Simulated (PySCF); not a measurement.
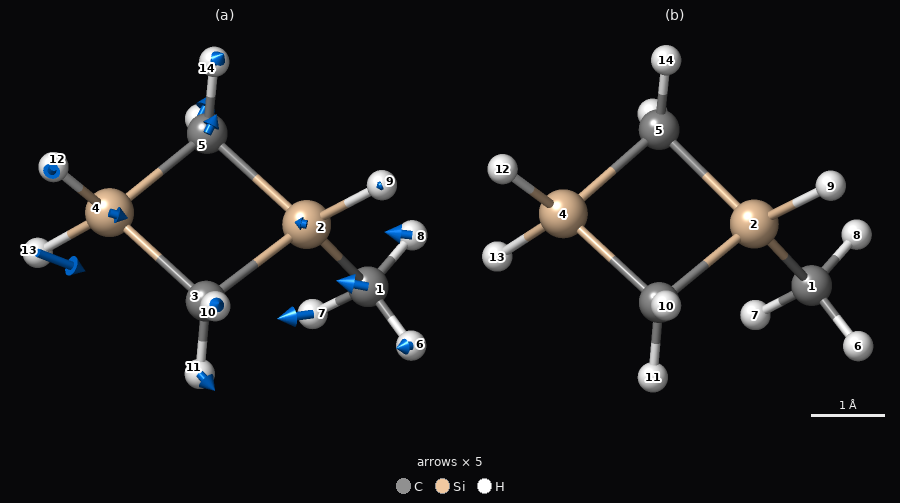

The structure of C$_{3}$H$_{10}$Si$_{2}$ before (left) and after (right) a relaxation, at one scale. The blue arrows give the displacements, magnified 5 times.

Style: ball-and-stick. Shown at a tilt.

The start comes from GFN2-xTB. Its atoms were then displaced at random by about 0.01 Å.

Method: PBE0-D3(BJ)/def2-SVP geometry optimisation, gas phase (PySCF 2.14.0, density-fitted response routines). 

Question: Describe what moved and what it gained.

Answer: After 4 geometry steps the energy has fallen by 16.6 kJ/mol. An H atom moves most after the best rigid fit: 0.16 Å. By element the largest moves are H 0.16 Å, C 0.09 Å, Si 0.06 Å. Near-neighbour distances that change, for instance: C–H 1.049 → 1.101 Å, C–Si 1.913 → 1.876 Å, C–H 1.073 → 1.101 Å, C–Si 1.935 → 1.909 Å. Among the angles between lasting bonds that change: C–Si–C 87.3° → 91.7°, Si–C–Si 91.9° → 87.9°, Si–C–Si 91.0° → 87.9°.

The PBE0-D3(BJ)/def2-SVP geometry optimisation behind this (15 atoms in its input) needed 32 s of wall time on one thread of Arm Neoverse V1, with a peak memory of 0.51 GiB. The host was shared with other jobs, which can slow a run.
